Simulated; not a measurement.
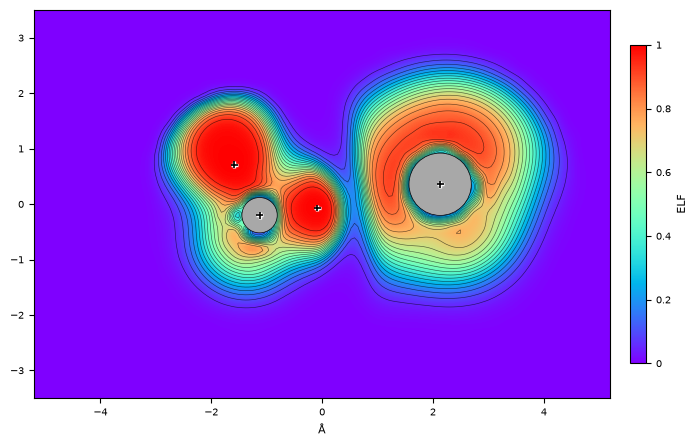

The ELF on a plane through atoms (crosses mark nuclei in the plane; grey discs cover the cores).

Level of theory: RKS PBE0-D4/def2-TZVPPD.

Candidates:
A. CH2F2
B. NH4···COS (charge +1)

Which system is this?

Candidate B: NH4···COS on the plane of atoms H3, N1 and H4, which holds N, H and S. S8···H3 (2.27 Å): the ELF dips to about 0.20 between them: by its geometry a hydrogen bond between the two molecules, with no shared pair. N–H (1.05 Å): the ELF climbs to about 1 towards the hydrogen, as it does in any bond to H (an ordinary covalent bond to hydrogen).

Time and hardware: of two timed runs behind this (PBE0-D4/def2-TZVPPD), the shorter took 0.55 s of wall time and the longer 1.6 s, on 4 threads of Intel Xeon Platinum 8488C or Intel Xeon Platinum 8581C. Shared hosts; development build.
